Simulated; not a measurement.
**Run report: LaTl3, single-point calculation**

The run: single-point calculation of LaTl3 (Pm-3m, 4 atoms in the cell). Method and program: DFT, PBEsol, plane waves, PAW, Ueff = 8 eV on La f, no spin polarisation.

The structure was built on a prototype by a generator; it need not be a known phase. Figures and captions count atoms from 1; the log counts them from 0 in places.

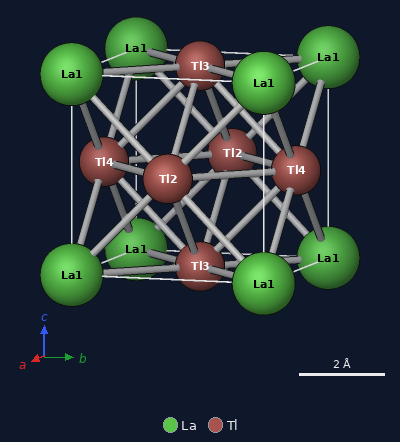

Fig. 1: The structure as given in the input (ball-and-stick view of the cell of the calculation, seen slightly off an axis; atoms are numbered from 1 in the order of the input). An atom can appear more than once, as a periodic image. Near neighbours in the periodic cell (some may lie outside the picture): La has 12 Tl at 3.39 Å; Tl has 4 La at 3.39 Å and 8 Tl at 3.39 Å.

### Input file
```yaml
crystal:
  lattice:
    - [4.796674881, 0.0, 0.0]
    - [0.0, 4.796674881, 0.0]
    - [0.0, 0.0, 4.796674881]
  atoms:
    - { symbol: La, position: [0.0, 0.0, 0.0] }
    - { symbol: Tl, position: [0.0, 0.5, 0.5] }
    - { symbol: Tl, position: [0.5, 0.5, 0.0] }
    - { symbol: Tl, position: [0.5, 0.0, 0.5] }
basis:
  ecutwfc: 420
kpoints:
  mp_grid: { grid: [2, 2, 2] }
hamiltonian:
  xc: pbesol
  hubbard: { sites: [{ species: La, l: f, u_eff: 8.0 }], double_counting: amf }
scf:
  occupations: { method: gaussian, width: 0.05 }
output:
  forces: true
  eigenvalues: true
  stress: true
```

Hardware: 8 threads of Arm Neoverse V2, 24 GiB of memory available, shared host.

Launch command:
```bash
dft run input.yaml --threads 8 --pin off --max-ram 14336MiB --backend cpu --events-out ev --progress --plain --runs-dir out
```

### Log
```
La: projections on atomic orbitals take those of the free atom [Kr 4d10] 4f0 5s2 5p6 5d1 6s2, of charge +0.00 (hamiltonian.pseudopotentials.projection_atoms); the dataset's partial waves leave at most 1.9e-5 of an orbital's norm unspanned inside its sphere
Tl: projections on atomic orbitals take those of the free atom [Xe 4f14] 5d10 6s2 6p1, of charge +0.00 (hamiltonian.pseudopotentials.projection_atoms); the dataset's partial waves leave at most 3.0e-5 of an orbital's norm unspanned inside its sphere
Engine: dft, aarch64-unknown-linux-gnu
Pseudopotentials: kind: paw
Pseudopotential: La, paw, valence charge 11, recommended cutoff 420 eV (normal), La.paw
Pseudopotential: Tl, paw, valence charge 13, recommended cutoff 420 eV (normal), Tl.paw
Functional definition: PBEsol
  exchange = pbesol_x
  correlation = pbesol_c
Crystal: 4 atoms, lattice volume = 110.362 Å³
Basis set: ecut = 420 eV, 2109 PW (Γ), exchange–correlation on 72×72×72 points (8 copies of the dense FFT grid, shifted against one another)
Bands: 30, of which v1, the nominal top of the filled ones, is band 25 counted from 1 (24 counted from 0)
Symmetry: 48 space group operations
Space group: Pm-3m (ITA 221), of the structure as read, at distance tolerance 4.8e-5 Å
k-points: 4 of 8
Non-local potential: La, projectors of the file, l = 0: 3, l = 1: 2, l = 2: 2, l = 3: 3
Non-local potential: Tl, projectors of the file, l = 0: 2, l = 1: 2, l = 2: 2, l = 3: 1
PAW form: soft (Blöchl's): semilocal exchange-correlation on the pseudo side does not see the compensation charge
PAW frozen core: La, regenerated for the run's functional, and the local potential with it (the file was generated under x = pbe(κ = 0.804, μ = 0.2195149727645171), c = pbe(β = 0.06672455060314922))
PAW frozen core: Tl, regenerated for the run's functional, and the local potential with it (the file was generated under x = pbe(κ = 0.804, μ = 0.2195149727645171), c = pbe(β = 0.06672455060314922))
PAW one-centre angular grid: La, 590 points (default); XC on 64 Gauss nodes
PAW one-centre angular grid: Tl, 590 points (default); XC on 64 Gauss nodes
Initial density: superposition of atomic densities (chi_scale 0.1, normalization cell, long waves kept (reshape's long-wave potential 0.00 eV rms))
Initial wavefunctions: pseudopotential atomic-orbital guess
Functional: x = pbesol(κ = 0.804, μ = 0.12345679012345678), c = pbesol(β = 0.046)
SCF iter   1: F=—  HF=-40051.745861 eV  |F-HF|=—  |Δ(HF+E_count)|=         —  Δρ=3.89e-2  dr2=4.72e0  ethr=3.10e-3  ⟨swp⟩=4.8  Hψ=453  notcnv=0
preconditioner: auto → Resta (q_TF=auto, 2.391 Å⁻¹)  ε∞=7.2  [insulator: Δε(μ)=1.023 eV  Ē_g=9.842 eV  σ=0.050 eV  W_gap=0.83  n_scr=26 (ndim 8)  ℏωp=24.5 eV  f_vac=0.000  D(μ)=10.60/eV (n_scr^D=146)  ε∞_Penn≈7.2]
SCF iter   2: F=—  HF=-40050.500747 eV  |F-HF|=—  |Δ(HF+E_count)|=    1.25e0  Δρ=1.77e-2  dr2=8.69e-1  ethr=3.10e-3  ⟨swp⟩=3.8  Hψ=268  notcnv=0  defer=3
SCF iter   3: F=—  HF=-40050.235558 eV  |F-HF|=—  |Δ(HF+E_count)|=   2.65e-1  Δρ=5.57e-3  dr2=7.95e-2  ethr=1.74e-3  ⟨swp⟩=3.5  Hψ=216  notcnv=0  defer=3
SCF iter   4: F=—  HF=-40050.210241 eV  |F-HF|=—  |Δ(HF+E_count)|=   2.53e-2  Δρ=1.05e-3  dr2=2.11e-3  ethr=1.59e-4  ⟨swp⟩=2.8  Hψ=187  notcnv=0  defer=3
SCF iter   5: F=—  HF=-40050.210189 eV  |F-HF|=—  |Δ(HF+E_count)|=   5.18e-5  Δρ=4.17e-4  dr2=3.31e-4  ethr=4.22e-6  ⟨swp⟩=2.0  Hψ=227  notcnv=0  defer=3
SCF iter   6: F=—  HF=-40050.210222 eV  |F-HF|=—  |Δ(HF+E_count)|=   3.30e-5  Δρ=7.56e-5  dr2=8.38e-6  ethr=6.62e-7  ⟨swp⟩=2.2  Hψ=188  notcnv=0  defer=3
SCF iter   7: F=—  HF=-40050.210229 eV  |F-HF|=—  |Δ(HF+E_count)|=   7.32e-6  Δρ=1.60e-5  dr2=3.59e-7  ethr=1.68e-8  ⟨swp⟩=2.0  Hψ=221  notcnv=0  defer=3
SCF iter   8: F=-40050.210229 eV  HF=-40050.210229 eV  |F-HF|=4.80e-10  |Δ(HF+E_count)|=   6.48e-8  Δρ=2.21e-6  dr2=4.84e-9  ethr=2.00e-10  ⟨swp⟩=9.0  Hψ=608  notcnv=0
SCF 1 converged in 8 iterations: F = -40050.210229 eV  dr2 = 4.84e-9
  greatest PAW one-centre occupation: 0.970 electrons in one spin orbital (limit 2), on the La atom at site 0 (counted from 0), in its partial waves of l = 0
SCF converged after 8 iterations
Free energy (F): -40050.210229 eV
Harris-Foulkes:  -40050.210229 eV  (|F-HF|=4.80e-10)
Internal energy: -40050.196979 eV  (E = F + TS)
E sigma→0 (E₀):  -40050.203604 eV
Entropy (-TS):   -0.013250 eV (-3.313 meV/atom)
Fermi energy:    11.712371 eV
--- Per-component energies (eV) ---
  E_band       = 43.284549
  E_kinetic    = 1198.638415
  E_local      = -2818.637002  (includes V_loc(G=0)·N_el)
  E_nonlocal   = 1050.780792
  E_hartree    = 1039.247026
  E_xc         = -825.951072
  E_vxc        = -576.140340  (∫ρ·V_xc dr)
  E_hubbard    = -0.000151  (on-site DFT+U / exact-exchange correction)
  E_vhub       = -0.000302  (the Hubbard potential's part of the band-sum identity)
  E_paw        = -35383.224177  (= ΣΔE_a)
  E_vpaw       = -889.852574  (= ΣTr[D̂ρ^β])
  E_aug_tail   = 0.000104  (compensation charges beyond the density's cutoff)
  E_ewald      = -4311.335219
  E_core_change = 0.284305  (= ΣΔE_core)
  E_smearing   = -0.013250  (= −TS)
  E_closure    = -0.000000  (closes the sum)
  Σ components = -40050.210229   (vs F -40050.210229, Δ=0.00e0)
DFT+U double counting: amf (around mean field; hamiltonian.hubbard.double_counting)
--- Forces (eV/Å), atoms counted from 1 ---
  atom   1  La     0.00000000     0.00000000     0.00000000
  atom   2  Tl    -0.00000000    -0.00000000    -0.00000000
  atom   3  Tl    -0.00000000    -0.00000000     0.00000000
  atom   4  Tl    -0.00000000     0.00000000     0.00000000
  max |Σ_I F_I| component: 2.15e-25 eV/Å
--- Stress (GPa, compression-positive) ---
       -1.747758       0.000000       0.000000
       -0.000000      -1.747758       0.000000
        0.000000       0.000000      -1.747758
  P = ⅓ Tr σ = -1.7478 GPa (-17.478 kbar)
--- Band table (eV) ---
  k-point 0: bands = ["-20.7553", "-4.4658", "-4.4658", "-4.4658", "-0.0218", "0.0024", "0.0024", "0.0024", "0.2161", "0.2161", "0.4859", "0.4859", "0.4859", "0.6524", "0.6524", "0.8682", "0.9264", "0.9264", "0.9264", "2.3742", "7.7563", "7.7563", "10.8662", "10.8662", "10.8662", "13.2866", "13.2866", "13.2866", "13.7671", "13.9650"]
  k-point 1: bands = ["-20.7507", "-4.6538", "-4.4938", "-4.4938", "0.0643", "0.2312", "0.3263", "0.4077", "0.4077", "0.4221", "0.4497", "0.4497", "0.4521", "0.4539", "0.5958", "0.5958", "0.6310", "0.7056", "0.9266", "4.0591", "4.6670", "8.2448", "10.6612", "10.6612", "11.1166", "13.1350", "13.1350", "13.5427", "13.5697", "13.7748"]
  k-point 2: bands = ["-20.7474", "-4.6025", "-4.6025", "-4.5160", "0.2217", "0.2217", "0.3029", "0.4199", "0.4321", "0.4505", "0.4505", "0.4932", "0.4999", "0.4999", "0.5392", "0.5837", "0.6130", "0.7030", "0.7030", "4.7502", "5.9138", "5.9138", "8.9205", "11.6782", "11.6782", "12.8482", "13.3054", "13.3054", "13.3716", "13.7183"]
  k-point 3: bands = ["-20.7451", "-4.5472", "-4.5472", "-4.5472", "0.1275", "0.1275", "0.1275", "0.1798", "0.2957", "0.2957", "0.2957", "0.5205", "0.5205", "0.5205", "0.5712", "0.5712", "0.8692", "0.8692", "0.8692", "5.9651", "5.9651", "5.9651", "8.6342", "10.5933", "10.5933", "10.5933", "13.6791", "13.6791", "13.6791", "13.7234"]
Occupation matrices written to [file]
```

### Key numbers

- outcome: converged
- space group (tolerance 0.01 Å): Pm-3m (221)
- electrons treated: 50
- free energy: −40050.2102 eV
- Fermi energy: 11.712 eV
- gap on the k-point mesh: none (metallic)
- pressure: −1.75 GPa
- largest force (length of the vector): under 0.001 eV/Å
- wall time: 0.6 s (CPU time 2.8 s)
- peak memory: 0.39 GiB

Settings chosen away from the usual ones: hamiltonian.hubbard set to {"sites": [{"species": "La", "l": "f", "u_eff": 8.0}], "double_counting": "amf"}; kpoints.mp_grid.grid set to [2, 2, 2] (from [6, 6, 6]). These settings are looser than, or depart from, a standard set-up, so the numbers are not reference values for this system. Spin–orbit coupling is left out, which matters for Tl.
